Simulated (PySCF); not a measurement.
# TMS (C₄H₁₂Si): NMR shifts in solvents, part 2 of 2

PySCF 2.14.0. Atoms count from 0. Earlier steps stand in the parts before.

### 8 Nuclear shieldings: wB97X/pcSseg-1 in acetonitrile

Job settings and geometry (Å):

```
{"job": {"kind": "nmr", "xc": "wB97X", "basis": "pcSseg-1", "solvent": "acetonitrile", "pop": false}, "charge": 0, "multiplicity": 1}
C     -0.406572    -1.213421    -1.419378
Si    -0.001168    -0.000673    -0.001754
C      0.008130     1.785545    -0.675355
C     -1.319794    -0.154927     1.370252
C      1.716091    -0.415535     0.721562
H     -1.379676    -1.003559    -1.853159
H     -0.418731    -2.241638    -1.070248
H      0.327027    -1.147965    -2.217335
H      0.242457     2.501867     0.106393
H     -0.958122     2.057909    -1.089187
H      0.746490     1.907664    -1.462097
H     -2.312057     0.075313     0.994143
H     -1.350945    -1.160472     1.779082
H     -1.116988     0.525824     2.191677
H      1.746276    -1.426357     1.117085
H      2.493128    -0.336762    -0.032799
H      1.977455     0.259220     1.531210
```

With the program's defaults for keys left out, this is: GIAO wB97X/pcSseg-1 NMR shielding, non-relativistic, IEF-PCM acetonitrile.

The program printed:

```text
coarse grid: 13408 points
cycle   1  E = -449.0455160059  dE =  1.787e-01  |g| = 3.253e-01  |ddm| = 3.332e+00
cycle   2  E = -449.0669217938  dE = -2.141e-02  |g| = 1.841e-01  |ddm| = 3.968e-01
cycle   3  E = -449.0750366544  dE = -8.115e-03  |g| = 2.327e-02  |ddm| = 1.396e-01
cycle   4  E = -449.0752365962  dE = -1.999e-04  |g| = 1.598e-03  |ddm| = 4.816e-02
cycle   5  E = -449.0752379122  dE = -1.316e-06  |g| = 4.267e-04  |ddm| = 6.207e-03
final grid: 121224 points
cycle   6  E = -449.1117947794  dE = -1.122e-04  |g| = 3.174e-03  |ddm| = 2.637e-02
cycle   7  E = -449.1117971673  dE = -2.388e-06  |g| = 1.096e-03  |ddm| = 4.047e-03
cycle   8  E = -449.1117973945  dE = -2.272e-07  |g| = 3.857e-04  |ddm| = 1.153e-03
cycle   9  E = -449.1117974400  dE = -4.551e-08  |g| = 9.060e-05  |ddm| = 5.722e-04
cycle  10  E = -449.1117974427  dE = -2.698e-09  |g| = 1.846e-05  |ddm| = 1.469e-04
cycle  11  E = -449.1117974429  dE = -2.028e-10  |g| = 5.698e-06  |ddm| = 6.718e-05
converged SCF energy = -449.1117974429

GIAO shielding tensors (ppm)
atom      isotropic    diamagn.    paramagn.     s11        s22        s33       span
  0 C      190.530     255.157     -64.627    187.715    187.787    196.088      8.373
  1 Si     356.900     880.091    -523.191    356.599    356.870    357.230      0.631
  2 C      190.493     255.170     -64.677    187.648    187.753    196.079      8.431
  3 C      190.494     255.154     -64.660    187.666    187.721    196.096      8.431
  4 C      190.495     255.165     -64.670    187.639    187.750    196.095      8.456
  5 H       31.782      31.802      -0.019     27.415     29.137     38.794     11.379
  6 H       31.780      31.798      -0.018     27.409     29.130     38.800     11.390
  7 H       31.782      31.805      -0.023     27.417     29.139     38.790     11.373
  8 H       31.787      31.823      -0.036     27.422     29.145     38.793     11.370
  9 H       31.785      31.813      -0.029     27.423     29.136     38.795     11.371
 10 H       31.787      31.819      -0.031     27.424     29.142     38.796     11.372
 11 H       31.787      31.811      -0.025     27.420     29.135     38.804     11.384
 12 H       31.783      31.808      -0.025     27.418     29.133     38.798     11.380
 13 H       31.785      31.821      -0.036     27.425     29.147     38.782     11.357
 14 H       31.785      31.817      -0.031     27.425     29.134     38.797     11.372
 15 H       31.787      31.816      -0.029     27.420     29.138     38.801     11.380
 16 H       31.788      31.827      -0.039     27.426     29.148     38.790     11.364
```

Run time: 15 s. Hardware: 1 thread, shared host.

Key values: δ C0 0.0, Si1 0.0, H5 0.00 ppm (means over like atoms).

### 9 Nuclear shieldings: X3LYP/pcSseg-1 in acetonitrile

Settings changed since step 8:

```diff
@@ -1,2 +1,2 @@
-{"job": {"kind": "nmr", "xc": "wB97X", "basis": "pcSseg-1", "solvent": "acetonitrile", "pop": false}, "charge": 0, "multiplicity": 1}
+{"job": {"kind": "nmr", "xc": "X3LYP", "basis": "pcSseg-1", "solvent": "acetonitrile", "pop": false}, "charge": 0, "multiplicity": 1}
 C     -0.406572    -1.213421    -1.419378
```

Method: GIAO X3LYP/pcSseg-1 NMR shielding, non-relativistic, IEF-PCM acetonitrile.

The program printed:

```text
coarse grid: 13408 points
cycle   1  E = -448.9070930090  dE =  1.076e-02  |g| = 6.471e-01  |ddm| = 3.440e+00
cycle   2  E = -448.8748391511  dE =  3.225e-02  |g| = 7.286e-01  |ddm| = 1.067e+00
cycle   3  E = -449.0141473820  dE = -1.393e-01  |g| = 1.040e-02  |ddm| = 5.946e-01
cycle   4  E = -449.0141744986  dE = -2.712e-05  |g| = 6.119e-03  |ddm| = 2.313e-02
cycle   5  E = -449.0141848222  dE = -1.032e-05  |g| = 2.993e-04  |ddm| = 8.127e-03
cycle   6  E = -449.0141848388  dE = -1.662e-08  |g| = 7.115e-05  |ddm| = 4.531e-04
final grid: 121224 points
cycle   7  E = -449.0503837749  dE = -2.556e-05  |g| = 6.872e-03  |ddm| = 1.743e-02
cycle   8  E = -449.0503800008  dE =  3.774e-06  |g| = 7.879e-03  |ddm| = 1.188e-02
cycle   9  E = -449.0503958489  dE = -1.585e-05  |g| = 2.438e-04  |ddm| = 6.170e-03
cycle  10  E = -449.0503958566  dE = -7.694e-09  |g| = 6.495e-05  |ddm| = 2.752e-04
cycle  11  E = -449.0503958575  dE = -9.143e-10  |g| = 1.401e-05  |ddm| = 9.566e-05
converged SCF energy = -449.0503958575

GIAO shielding tensors (ppm)
atom      isotropic    diamagn.    paramagn.     s11        s22        s33       span
  0 C      183.103     253.350     -70.247    179.662    179.748    189.898     10.236
  1 Si     335.024     880.443    -545.419    334.707    335.001    335.364      0.657
  2 C      183.067     253.364     -70.297    179.598    179.710    189.894     10.296
  3 C      183.070     253.349     -70.279    179.626    179.674    189.911     10.285
  4 C      183.070     253.357     -70.287    179.590    179.711    189.910     10.320
  5 H       31.788      31.699       0.088     27.681     29.287     38.395     10.714
  6 H       31.785      31.696       0.090     27.677     29.280     38.400     10.723
  7 H       31.788      31.704       0.084     27.684     29.290     38.390     10.707
  8 H       31.792      31.721       0.072     27.689     29.295     38.394     10.705
  9 H       31.790      31.711       0.079     27.690     29.286     38.395     10.705
 10 H       31.793      31.716       0.077     27.691     29.292     38.396     10.706
 11 H       31.792      31.709       0.083     27.687     29.285     38.405     10.718
 12 H       31.789      31.707       0.082     27.685     29.283     38.399     10.714
 13 H       31.790      31.718       0.072     27.691     29.297     38.382     10.692
 14 H       31.791      31.714       0.077     27.691     29.284     38.398     10.706
 15 H       31.792      31.714       0.078     27.687     29.288     38.400     10.713
 16 H       31.793      31.724       0.070     27.692     29.297     38.391     10.699
```

Run time: 11 s. Hardware: 1 thread, shared host.

This run: δ C0 0.0, Si1 0.0, H5 0.00 ppm (means over like atoms).

### 10 Shielding tensors: PW91/pcSseg-1 in acetonitrile

Settings changed since step 9:

```diff
@@ -1,2 +1,2 @@
-{"job": {"kind": "nmr", "xc": "X3LYP", "basis": "pcSseg-1", "solvent": "acetonitrile", "pop": false}, "charge": 0, "multiplicity": 1}
+{"job": {"kind": "nmr", "xc": "PW91", "basis": "pcSseg-1", "solvent": "acetonitrile", "pop": false}, "charge": 0, "multiplicity": 1}
 C     -0.406572    -1.213421    -1.419378
```

Method: GIAO PW91/pcSseg-1 NMR shielding, non-relativistic, IEF-PCM acetonitrile.

The program printed:

```text
coarse grid: 13408 points
cycle   1  E = -448.8272735117  dE = -2.053e-02  |g| = 8.463e-01  |ddm| = 3.518e+00
cycle   2  E = -448.5981385696  dE =  2.291e-01  |g| = 1.221e+00  |ddm| = 1.837e+00
cycle   3  E = -449.0144647689  dE = -4.163e-01  |g| = 2.635e-02  |ddm| = 1.198e+00
cycle   4  E = -449.0146148911  dE = -1.501e-04  |g| = 1.466e-02  |ddm| = 4.899e-02
cycle   5  E = -449.0146798364  dE = -6.495e-05  |g| = 9.767e-04  |ddm| = 1.995e-02
cycle   6  E = -449.0146798860  dE = -4.963e-08  |g| = 2.890e-04  |ddm| = 6.386e-04
final grid: 121224 points
cycle   7  E = -449.0558688070  dE = -3.060e-05  |g| = 1.153e-02  |ddm| = 2.727e-02
cycle   8  E = -449.0558267991  dE =  4.201e-05  |g| = 1.717e-02  |ddm| = 2.330e-02
cycle   9  E = -449.0559028424  dE = -7.604e-05  |g| = 4.087e-04  |ddm| = 1.410e-02
cycle  10  E = -449.0559028645  dE = -2.210e-08  |g| = 1.038e-04  |ddm| = 4.604e-04
cycle  11  E = -449.0559028673  dE = -2.851e-09  |g| = 2.646e-05  |ddm| = 1.654e-04
cycle  12  E = -449.0559028675  dE = -1.673e-10  |g| = 1.147e-05  |ddm| = 3.289e-05
converged SCF energy = -449.0559028675

GIAO shielding tensors (ppm)
atom      isotropic    diamagn.    paramagn.     s11        s22        s33       span
  0 C      182.412     253.501     -71.089    178.724    178.811    189.699     10.975
  1 Si     327.610     881.844    -554.233    327.285    327.592    327.954      0.670
  2 C      182.377     253.512     -71.136    178.660    178.775    189.694     11.034
  3 C      182.382     253.498     -71.116    178.691    178.741    189.713     11.022
  4 C      182.381     253.506     -71.124    178.653    178.779    189.712     11.059
  5 H       31.626      31.547       0.079     27.557     29.139     38.182     10.626
  6 H       31.624      31.544       0.080     27.552     29.132     38.188     10.636
  7 H       31.626      31.551       0.075     27.559     29.141     38.178     10.619
  8 H       31.631      31.568       0.063     27.564     29.146     38.182     10.618
  9 H       31.628      31.558       0.070     27.565     29.137     38.182     10.617
 10 H       31.631      31.564       0.068     27.566     29.144     38.185     10.618
 11 H       31.630      31.556       0.074     27.562     29.136     38.193     10.630
 12 H       31.628      31.555       0.073     27.561     29.134     38.187     10.627
 13 H       31.628      31.565       0.064     27.566     29.148     38.170     10.604
 14 H       31.630      31.562       0.068     27.567     29.136     38.185     10.618
 15 H       31.630      31.561       0.069     27.563     29.140     38.189     10.626
 16 H       31.632      31.570       0.061     27.567     29.149     38.179     10.612
```

Run time: 10 s. Hardware: 1 thread, shared host.

Key values: δ C0 0.0, Si1 0.0, H5 0.00 ppm (means over like atoms).

### 11 Nuclear shieldings: HF/pcSseg-1 in benzene

Settings changed since step 10:

```diff
@@ -1,2 +1,2 @@
-{"job": {"kind": "nmr", "xc": "PW91", "basis": "pcSseg-1", "solvent": "acetonitrile", "pop": false}, "charge": 0, "multiplicity": 1}
+{"job": {"kind": "nmr", "xc": "HF", "basis": "pcSseg-1", "solvent": "benzene", "pop": false}, "charge": 0, "multiplicity": 1}
 C     -0.406572    -1.213421    -1.419378
```

Method: GIAO HF/pcSseg-1 NMR shielding, non-relativistic, IEF-PCM benzene.

The program printed:

```text
final grid: 121224 points
cycle   1  E = -447.3427563676  dE =  3.447e-01  |g| = 3.429e-01  |ddm| = 3.247e+00
cycle   2  E = -447.3865504357  dE = -4.379e-02  |g| = 8.529e-02  |ddm| = 4.318e-01
cycle   3  E = -447.3899659475  dE = -3.416e-03  |g| = 1.380e-02  |ddm| = 1.559e-01
cycle   4  E = -447.3900285026  dE = -6.256e-05  |g| = 3.177e-03  |ddm| = 1.866e-02
cycle   5  E = -447.3900335564  dE = -5.054e-06  |g| = 7.922e-04  |ddm| = 6.472e-03
cycle   6  E = -447.3900338548  dE = -2.984e-07  |g| = 2.030e-04  |ddm| = 1.312e-03
cycle   7  E = -447.3900338811  dE = -2.631e-08  |g| = 2.550e-05  |ddm| = 5.163e-04
cycle   8  E = -447.3900338816  dE = -4.528e-10  |g| = 5.650e-06  |ddm| = 7.049e-05
converged SCF energy = -447.3900338816

GIAO shielding tensors (ppm)
atom      isotropic    diamagn.    paramagn.     s11        s22        s33       span
  0 C      193.787     254.853     -61.066    191.750    191.825    197.785      6.034
  1 Si     393.220     876.497    -483.277    392.929    393.185    393.544      0.615
  2 C      193.752     254.868     -61.115    191.693    191.786    197.778      6.084
  3 C      193.754     254.852     -61.099    191.712    191.756    197.792      6.080
  4 C      193.752     254.861     -61.109    191.682    191.784    197.791      6.109
  5 H       32.139      32.085       0.054     27.595     29.380     39.443     11.848
  6 H       32.137      32.081       0.056     27.590     29.372     39.448     11.858
  7 H       32.140      32.090       0.050     27.599     29.383     39.439     11.840
  8 H       32.144      32.106       0.037     27.602     29.387     39.441     11.839
  9 H       32.142      32.097       0.046     27.604     29.378     39.444     11.841
 10 H       32.145      32.102       0.043     27.605     29.385     39.445     11.840
 11 H       32.145      32.096       0.049     27.602     29.378     39.454     11.852
 12 H       32.141      32.092       0.049     27.599     29.375     39.448     11.848
 13 H       32.141      32.104       0.037     27.604     29.389     39.430     11.826
 14 H       32.143      32.100       0.043     27.606     29.376     39.447     11.841
 15 H       32.145      32.100       0.044     27.602     29.382     39.450     11.847
 16 H       32.145      32.110       0.035     27.606     29.391     39.439     11.832
```

Run time: 5.9 s. Hardware: 1 thread, shared host.

This run: δ C0 0.0, Si1 0.0, H5 0.00 ppm (means over like atoms).

### 12 NMR shieldings: LDA/pcSseg-1 in benzene

Settings changed since step 11:

```diff
@@ -1,2 +1,2 @@
-{"job": {"kind": "nmr", "xc": "HF", "basis": "pcSseg-1", "solvent": "benzene", "pop": false}, "charge": 0, "multiplicity": 1}
+{"job": {"kind": "nmr", "xc": "LDA", "basis": "pcSseg-1", "solvent": "benzene", "pop": false}, "charge": 0, "multiplicity": 1}
 C     -0.406572    -1.213421    -1.419378
```

Level: GIAO LDA/pcSseg-1 NMR shielding, non-relativistic, IEF-PCM benzene.

The program printed:

```text
coarse grid: 13408 points
cycle   1  E = -446.2126327812  dE = -1.407e-02  |g| = 8.803e-01  |ddm| = 3.517e+00
cycle   2  E = -445.9398808398  dE =  2.728e-01  |g| = 1.308e+00  |ddm| = 1.865e+00
cycle   3  E = -446.4118018743  dE = -4.719e-01  |g| = 3.234e-02  |ddm| = 1.239e+00
cycle   4  E = -446.4120459477  dE = -2.441e-04  |g| = 1.709e-02  |ddm| = 5.978e-02
cycle   5  E = -446.4121250251  dE = -7.908e-05  |g| = 9.072e-04  |ddm| = 2.265e-02
cycle   6  E = -446.4121252387  dE = -2.136e-07  |g| = 2.030e-04  |ddm| = 1.175e-03
final grid: 121224 points
cycle   7  E = -446.4551643692  dE = -3.200e-05  |g| = 5.631e-03  |ddm| = 2.075e-02
cycle   8  E = -446.4551531211  dE =  1.125e-05  |g| = 8.691e-03  |ddm| = 1.152e-02
cycle   9  E = -446.4551725096  dE = -1.939e-05  |g| = 2.669e-04  |ddm| = 7.057e-03
cycle  10  E = -446.4551725216  dE = -1.193e-08  |g| = 8.906e-05  |ddm| = 3.507e-04
cycle  11  E = -446.4551725235  dE = -1.877e-09  |g| = 2.353e-05  |ddm| = 1.231e-04
cycle  12  E = -446.4551725236  dE = -1.244e-10  |g| = 9.047e-06  |ddm| = 2.669e-05
converged SCF energy = -446.4551725236

GIAO shielding tensors (ppm)
atom      isotropic    diamagn.    paramagn.     s11        s22        s33       span
  0 C      183.788     254.266     -70.477    179.481    179.575    192.308     12.827
  1 Si     314.106     882.045    -567.939    313.757    314.090    314.471      0.714
  2 C      183.744     254.276     -70.532    179.405    179.531    192.296     12.892
  3 C      183.753     254.262     -70.509    179.442    179.498    192.318     12.876
  4 C      183.749     254.270     -70.521    179.398    179.534    192.314     12.917
  5 H       31.257      31.095       0.162     27.005     28.682     38.084     11.079
  6 H       31.254      31.091       0.164     27.000     28.674     38.090     11.090
  7 H       31.258      31.099       0.159     27.009     28.686     38.080     11.071
  8 H       31.262      31.114       0.148     27.013     28.689     38.083     11.070
  9 H       31.259      31.106       0.154     27.014     28.680     38.084     11.070
 10 H       31.262      31.110       0.152     27.015     28.686     38.086     11.070
 11 H       31.262      31.104       0.158     27.011     28.679     38.095     11.084
 12 H       31.258      31.101       0.157     27.009     28.677     38.089     11.080
 13 H       31.259      31.111       0.148     27.015     28.691     38.071     11.056
 14 H       31.260      31.108       0.152     27.015     28.678     38.087     11.071
 15 H       31.261      31.108       0.153     27.012     28.683     38.090     11.079
 16 H       31.263      31.117       0.146     27.017     28.692     38.081     11.063
```

It took 7.3 s on 1 thread, shared host.

This run: δ C0 0.0, Si1 0.0, H5 0.00 ppm (means over like atoms).

### 13 Nuclear shieldings: PBE/pcSseg-1 in benzene

Settings changed since step 12:

```diff
@@ -1,2 +1,2 @@
-{"job": {"kind": "nmr", "xc": "LDA", "basis": "pcSseg-1", "solvent": "benzene", "pop": false}, "charge": 0, "multiplicity": 1}
+{"job": {"kind": "nmr", "xc": "PBE", "basis": "pcSseg-1", "solvent": "benzene", "pop": false}, "charge": 0, "multiplicity": 1}
 C     -0.406572    -1.213421    -1.419378
```

Level: GIAO PBE/pcSseg-1 NMR shielding, non-relativistic, IEF-PCM benzene.

The program printed:

```text
coarse grid: 13408 points
cycle   1  E = -448.5412428752  dE = -2.241e-02  |g| = 8.403e-01  |ddm| = 3.513e+00
cycle   2  E = -448.3149491628  dE =  2.263e-01  |g| = 1.216e+00  |ddm| = 1.799e+00
cycle   3  E = -448.7251386293  dE = -4.102e-01  |g| = 2.966e-02  |ddm| = 1.173e+00
cycle   4  E = -448.7253119678  dE = -1.733e-04  |g| = 1.897e-02  |ddm| = 6.151e-02
cycle   5  E = -448.7254174271  dE = -1.055e-04  |g| = 8.395e-04  |ddm| = 2.499e-02
cycle   6  E = -448.7254174657  dE = -3.864e-08  |g| = 2.998e-04  |ddm| = 8.421e-04
final grid: 121224 points
cycle   7  E = -448.7652199958  dE = -1.751e-05  |g| = 1.494e-02  |ddm| = 2.893e-02
cycle   8  E = -448.7651478877  dE =  7.211e-05  |g| = 2.237e-02  |ddm| = 3.035e-02
cycle   9  E = -448.7652770090  dE = -1.291e-04  |g| = 5.225e-04  |ddm| = 1.833e-02
cycle  10  E = -448.7652770320  dE = -2.303e-08  |g| = 8.920e-05  |ddm| = 4.045e-04
cycle  11  E = -448.7652770340  dE = -1.976e-09  |g| = 3.159e-05  |ddm| = 1.498e-04
cycle  12  E = -448.7652770343  dE = -2.581e-10  |g| = 1.069e-05  |ddm| = 3.731e-05
converged SCF energy = -448.7652770343

GIAO shielding tensors (ppm)
atom      isotropic    diamagn.    paramagn.     s11        s22        s33       span
  0 C      183.051     253.525     -70.474    179.433    179.523    190.198     10.765
  1 Si     330.433     881.674    -551.241    330.107    330.416    330.776      0.670
  2 C      183.015     253.536     -70.522    179.368    179.484    190.192     10.823
  3 C      183.021     253.522     -70.500    179.403    179.450    190.211     10.808
  4 C      183.018     253.528     -70.510    179.360    179.487    190.208     10.848
  5 H       31.626      31.530       0.096     27.540     29.125     38.211     10.671
  6 H       31.623      31.526       0.097     27.535     29.118     38.216     10.681
  7 H       31.627      31.534       0.093     27.544     29.129     38.208     10.663
  8 H       31.630      31.549       0.081     27.548     29.132     38.211     10.663
  9 H       31.628      31.541       0.088     27.549     29.123     38.212     10.662
 10 H       31.631      31.545       0.086     27.550     29.130     38.213     10.663
 11 H       31.630      31.539       0.092     27.547     29.123     38.222     10.676
 12 H       31.627      31.537       0.091     27.545     29.120     38.217     10.672
 13 H       31.627      31.546       0.081     27.550     29.134     38.199     10.650
 14 H       31.629      31.543       0.086     27.551     29.122     38.214     10.664
 15 H       31.630      31.543       0.087     27.547     29.126     38.218     10.671
 16 H       31.632      31.552       0.079     27.552     29.135     38.208     10.657
```

Wall time 10 s (1 thread, shared host).

Key values: δ C0 0.0, Si1 0.0, H5 0.00 ppm (means over like atoms).

### 14 Comparing the runs: NMR shifts

Isotropic shieldings (ppm), means over like atoms, with basis size and wall time:

| run | C0 | H5 | Si1 | functions | time |
| --- | --- | --- | --- | --- | --- |
| wB97X-D/pcSseg-1 in acetonitrile | 188.0 | 31.81 | 350.5 | 152 | 16 s |
| LC-wPBE/pcSseg-1 in acetonitrile | 191.9 | 31.75 | 356.6 | 152 | 14 s |
| HSE06/pcSseg-1 in acetonitrile | 187.2 | 31.69 | 346.2 | 152 | 15 s |
| revPBE/pcSseg-1 in acetonitrile | 183.6 | 31.74 | 336.2 | 152 | 10 s |
| OLYP/pcSseg-1 in acetonitrile | 184.2 | 31.72 | 344.3 | 152 | 10 s |
| HCTH407/pcSseg-1 in acetonitrile | 184.5 | 31.65 | 343.2 | 152 | 10 s |
| wB97X/pcSseg-1 in acetonitrile | 190.5 | 31.78 | 356.9 | 152 | 15 s |
| X3LYP/pcSseg-1 in acetonitrile | 183.1 | 31.79 | 335.0 | 152 | 11 s |
| PW91/pcSseg-1 in acetonitrile | 182.4 | 31.63 | 327.6 | 152 | 10 s |
| HF/pcSseg-1 in benzene | 193.8 | 32.14 | 393.2 | 152 | 5.9 s |
| LDA/pcSseg-1 in benzene | 183.8 | 31.26 | 314.1 | 152 | 7.3 s |
| PBE/pcSseg-1 in benzene | 183.0 | 31.63 | 330.4 | 152 | 10 s |

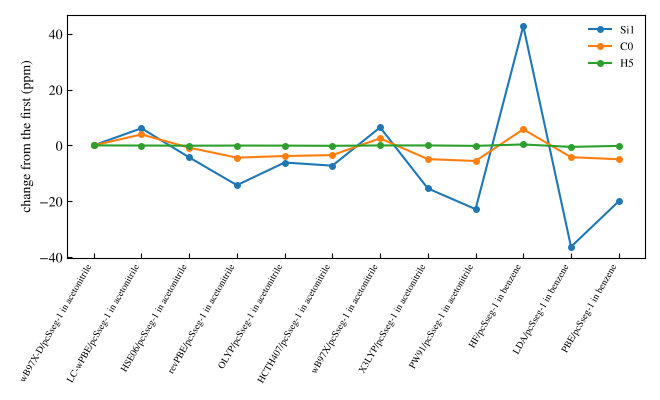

How the tabulated atoms move from run to run.

### 15 Summary of results

The summary covers parts 1 to 2.

```
                                                                                   quantity                             value
shieldings of C, H, Si (wB97X-D/pcSseg-1, acetonitrile, a mean where the table joins atoms)  C0 188.0, H5 31.8, Si1 350.5 ppm
                                                              range of the shielding of Si1                314.1 to 393.2 ppm
```

In words: Across the 12 runs the shielding of Si1 moves most, between 314.1 (LDA/pcSseg-1 in benzene) and 393.2 ppm (HF/pcSseg-1 in benzene).
